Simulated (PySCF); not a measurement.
## W: atomic calculation

W, configuration 1s2 2s2 2p6 3s2 3p6 3d10 4s2 4p6 4d10 4f14 5s2 5p6 5d3 6s2 6p1, multiplicity 5. Computed at this level: unrestricted BP86, x2c-TZVPPall, spin-free X2C-1e, Gaussian nucleus (PySCF).

**Summary**

```
      quantity                      value
       outcome                  converged
  total energy        −16145.3737 hartree
          ⟨S²⟩                      6.594
          ⟨L²⟩                      15.73
SCF iterations                         13
      hardware  1 CPU thread, shared host
      CPU time    9.4 s (integrals apart)
```

**Notes**

The driver held the occupations shell by shell, and empty d levels lie below the filled 6p. Radii and densities are those of the two-component orbitals, without the picture-change correction, so the innermost s shells come out slightly too small (about 1 % for 1s near Z = 40, more for heavier atoms). This is not the ground configuration of the species. ⟨L²⟩ departs from that of the intended term, so the determinant mixes terms. Limits: populations left the configuration by 0.41 electrons.

**Input file**
```python
from pyscf import gto, scf, dft, mp, cc
import basis_set_exchange as bse
mol = gto.M(atom="W 0 0 0", charge=0, spin=4, symmetry="D2h",
            basis=gto.basis.parse(bse.get_basis("x2c-TZVPPall", elements=["W"], fmt="nwchem")),
            nucmod="G")
mf = dft.UKS(mol, xc="B88,P86").sfx2c1e()
mf.irrep_nelec = {'Ag': (10, 10), 'B1g': (3, 2), 'B2g': (3, 2), 'B3g': (3, 2), 'Au': (1, 1), 'B1u': (6, 6), 'B2u': (7, 6), 'B3u': (6, 6)}
mf.kernel()
```

The script is an equivalent of what the driver set up; the driver started from orbitals of its own, so the log can be shorter than this script's would be, and it computed the properties (radii, ⟨L²⟩, response) afterwards. It held the occupations shell by shell, which the script's counts by irreducible representation don't always enforce.

**Log (extracts)**
```
damping factor = 0
level_shift factor = 0
DIIS = <class 'pyscf.scf.diis.CDIIS'>
diis_start_cycle = 1
diis_space = 10
diis_damp = 0
SCF conv_tol = 1e-09
SCF conv_tol_grad = None
number electrons alpha = 39  beta = 35
XC functionals = B88,P86
    A. D. Becke.,  Phys. Rev. A 38, 3098 (1988)
    J. P. Perdew.,  Phys. Rev. B 33, 8822 (1986)
cycle= 1 E= -16145.3558655801  delta_E= -0.0382  |g|= 0.287  |ddm|=    1
cycle= 2 E= -16145.3669364306  delta_E= -0.0111  |g|= 0.261  |ddm|= 0.932
cycle= 3 E= -16145.3733444589  delta_E= -0.00641  |g|= 0.0237  |ddm|= 0.163
cycle= 4 E= -16145.3736675624  delta_E= -0.000323  |g|= 0.0166  |ddm|= 0.0801
cycle= 5 E= -16145.3739343535  delta_E= -0.000267  |g|= 0.00952  |ddm|= 0.0916
cycle= 6 E= -16145.3743803009  delta_E= -0.000446  |g|= 0.0166  |ddm|= 0.121
cycle= 7 E= -16145.3737862512  delta_E= 0.000594  |g|= 0.0107  |ddm|= 0.153
cycle= 8 E= -16145.3737465667  delta_E= 3.97e-05  |g|= 0.0105  |ddm|= 0.204
cycle= 9 E= -16145.3737234293  delta_E= 2.31e-05  |g|= 0.00257  |ddm|= 0.0685
cycle= 10 E= -16145.3737196458  delta_E= 3.78e-06  |g|= 0.000449  |ddm|= 0.0307
cycle= 11 E= -16145.3737196648  delta_E= -1.9e-08  |g|= 8.16e-05  |ddm|= 0.00384
cycle= 12 E= -16145.3737196687  delta_E= -3.87e-09  |g|= 2.27e-05  |ddm|= 0.00055
cycle= 13 E= -16145.373719669  delta_E= -2.93e-10  |g|= 7.31e-06  |ddm|= 0.000127
converged SCF energy = -16145.373719669  <S^2> = 6.5941652  2S+1 = 5.2322711
```

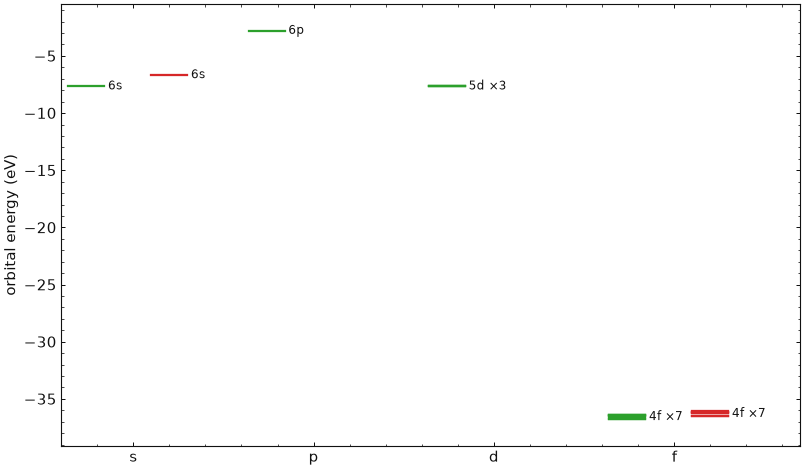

Figure 1. Orbital energies of the mean field, from the top down to −36.7 eV, by angular momentum, α spin at the left of each column and β at the right; ×n counts the orbitals under one label. Empty levels that the record names by l alone aren't drawn. The highest filled orbital is 6p α at −2.81 eV, the lowest empty one d α at −6.97 eV.

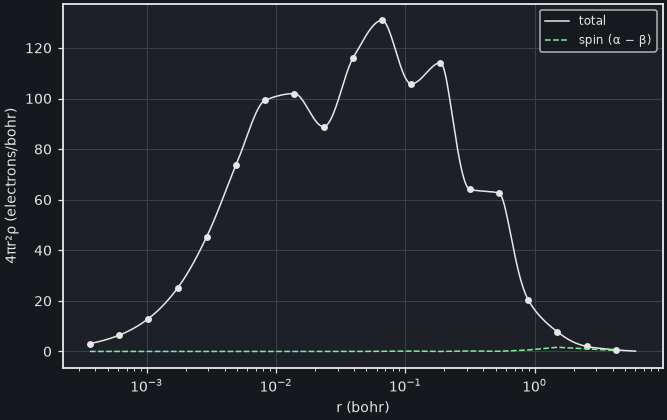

Figure 2. Spherically averaged radial density 4πr²ρ of the mean field and its spin part; markers are the stored points, which are sparse, and the line is a monotone interpolation between them. The largest stored value is 131 electrons/bohr at r = 0.066 bohr. Root-mean-square radii of the shells: 4f 0.681, 5s 1.13, 5p 1.32, 5d 2.14, 6s 3.07, 6p 4.50 bohr.
